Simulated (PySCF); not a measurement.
**Run report: Fe, atomic calculation**

- system: Fe, configuration 1s2 2s2 2p6 3s2 3p6 3d5 4s2 5s1, multiplicity 5.
- method: unrestricted TPSS, aug-cc-pVTZ-DK, spin-free X2C-1e, Gaussian nucleus (PySCF)

### Input
```python
from pyscf import gto, scf, dft, mp, cc
import basis_set_exchange as bse
mol = gto.M(atom="Fe 0 0 0", charge=0, spin=4, symmetry="D2h",
            basis=gto.basis.parse(bse.get_basis("aug-cc-pVTZ-DK", elements=["Fe"], fmt="nwchem")),
            nucmod="G")
mf = dft.UKS(mol, xc="TPSS").sfx2c1e()
mf.irrep_nelec = {'Ag': (6, 5), 'B1g': (1, 0), 'B2g': (1, 0), 'B3g': (1, 0), 'B1u': (2, 2), 'B2u': (2, 2), 'B3u': (2, 2)}
mf.kernel()
```

The script is an equivalent of what the driver set up; the driver started from orbitals of its own, so the log can be shorter than this script's would be, and it computed the properties (radii, ⟨L²⟩, response) afterwards. It held the occupations shell by shell, which the script's counts by irreducible representation don't always enforce.

### Output (extracts)
```
damping factor = 0
level_shift factor = 0
DIIS = <class 'pyscf.scf.diis.CDIIS'>
diis_start_cycle = 1
diis_space = 10
diis_damp = 0
SCF conv_tol = 1e-09
SCF conv_tol_grad = None
number electrons alpha = 15  beta = 11
XC functionals = TPSS
    J. Tao, J. P. Perdew, V. N. Staroverov, and G. E. Scuseria.,  Phys. Rev. Lett. 91, 146401 (2003)
    J. P. Perdew, J. Tao, V. N. Staroverov, and G. E. Scuseria.,  J. Chem. Phys. 120, 6898 (2004)
    J. Tao, J. P. Perdew, V. N. Staroverov, and G. E. Scuseria.,  Phys. Rev. Lett. 91, 146401 (2003)
    J. P. Perdew, J. Tao, V. N. Staroverov, and G. E. Scuseria.,  J. Chem. Phys. 120, 6898 (2004)
cycle= 1 E= -1272.31070221821  delta_E= -0.0126  |g|= 0.0702  |ddm|= 1.35
cycle= 2 E= -1272.31044482945  delta_E= 0.000257  |g|= 0.0811  |ddm|= 0.383
cycle= 3 E= -1272.31162399228  delta_E= -0.00118  |g|= 0.00104  |ddm|= 0.144
cycle= 4 E= -1272.31162518045  delta_E= -1.19e-06  |g|= 0.000274  |ddm|= 0.064
cycle= 5 E= -1272.31162527897  delta_E= -9.85e-08  |g|= 5.31e-05  |ddm|= 0.017
cycle= 6 E= -1272.31162529141  delta_E= -1.24e-08  |g|= 3.13e-06  |ddm|= 0.00889
cycle= 7 E= -1272.31162529148  delta_E= -7.94e-11  |g|= 6.07e-08  |ddm|= 0.000779
converged SCF energy = -1272.31162529148  <S^2> = 7.0036739  2S+1 = 5.3865291
```

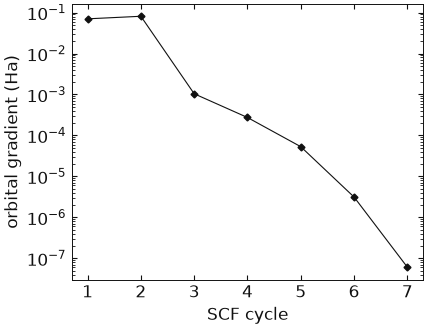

*Convergence: orbital gradient against the SCF cycle.*

The residual falls almost steadily, with no more than small rises or pauses. It goes from 0.070 to 6.1×10⁻⁸ in 7 steps.

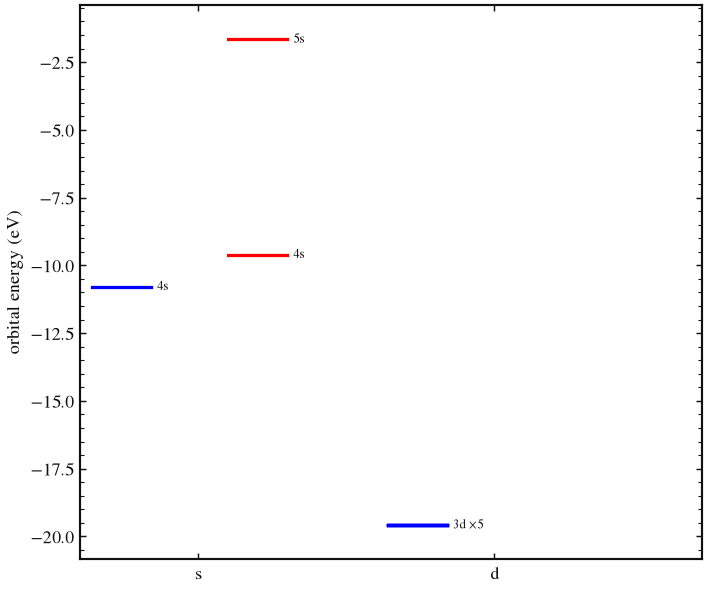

*Orbital energies of the mean field, from the top down to −19.6 eV, by angular momentum, α spin at the left of each column and β at the right; ×n counts the orbitals under one label. Empty levels that the record names by l alone aren't drawn.*

The highest filled orbital is 5s β at −1.66 eV, the lowest empty one d β at −14.0 eV.

### Summary

- outcome: converged
- total energy: −1272.3116 hartree
- ⟨S²⟩: 7.004
- SCF iterations: 7
- hardware: 1 CPU thread, shared host
- CPU time: 4.5 s (integrals apart)

### Notes

The driver held the occupations shell by shell, and empty d and p levels lie below the filled 5s. The script shown fixes the counts by irreducible representation only, so by itself it can fall to another configuration. This is not the ground configuration of the species. ⟨S²⟩ is 7.00 where a pure state of this multiplicity has 6.00, so the determinant is spin-contaminated.
